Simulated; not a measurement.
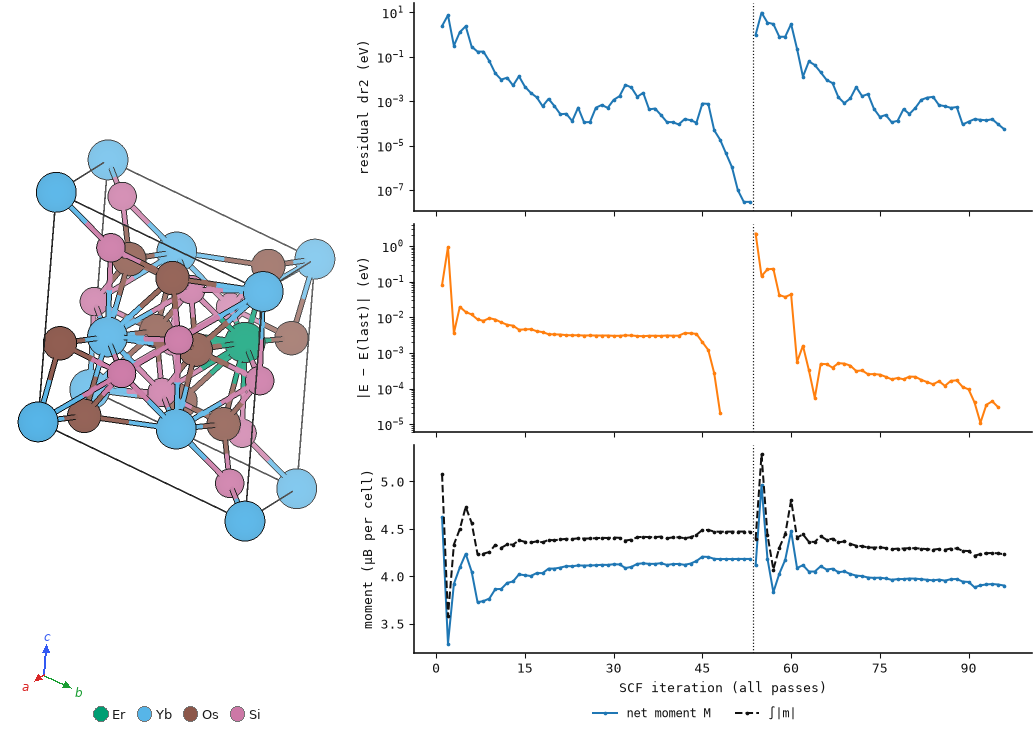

Beside the plot: the structure.

The plot shows the SCF iterations of a calculation: density residual dr2, distance of the Harris–Foulkes energy from its last value in each pass, magnetic moments. Each stretch between dotted lines is the SCF of one geometry step of a relaxation. The run starts from the density of an earlier run. Energy differences below 3 × 10⁻⁶ eV aren't drawn. dr2 is the charge part; the magnetisation has a residual of its own.

Yb$_{4}$ErSi$_{10}$Os$_{10}$ (defect cell, 25 atoms in the cell); the program, DFT r2SCAN, scalar-relativistic, plane waves, PAW; cutoff 500 eV, 3×3×3 k-mesh, Gaussian smearing of 0.05 eV, collinear spins.

Did the calculation converge?

Answer. It was still iterating, at step 96, when the time limit ended it. There are 2 passes, of 53 and 43 iterations. In pass 2 (steps counted along the axis), the residual first shoots up to about 10 at step 55. It is still falling at the last step (down to 6 × 10⁻⁵). After iteration 43 the program gave up density mixing and went on by direct minimisation of the free energy.

How do the moments develop?

Answer. The net moment goes from 4.6 to 3.9 μB per cell, with excursions between 3.3 and 5.0 on the way, though in an unconverged run this needn't be final.

Run time: the r2SCAN relaxation behind this (25 atoms in its input) was stopped at its time limit after 30 min of wall time on 8 threads of Arm Neoverse V2, with a peak memory of 9.4 GiB. Command: `dft run input.yaml --threads 8 --pin off --max-ram 14336MiB --backend cpu --events-out ev --progress --plain --runs-dir out`. The host was shared, and the program was a development build.
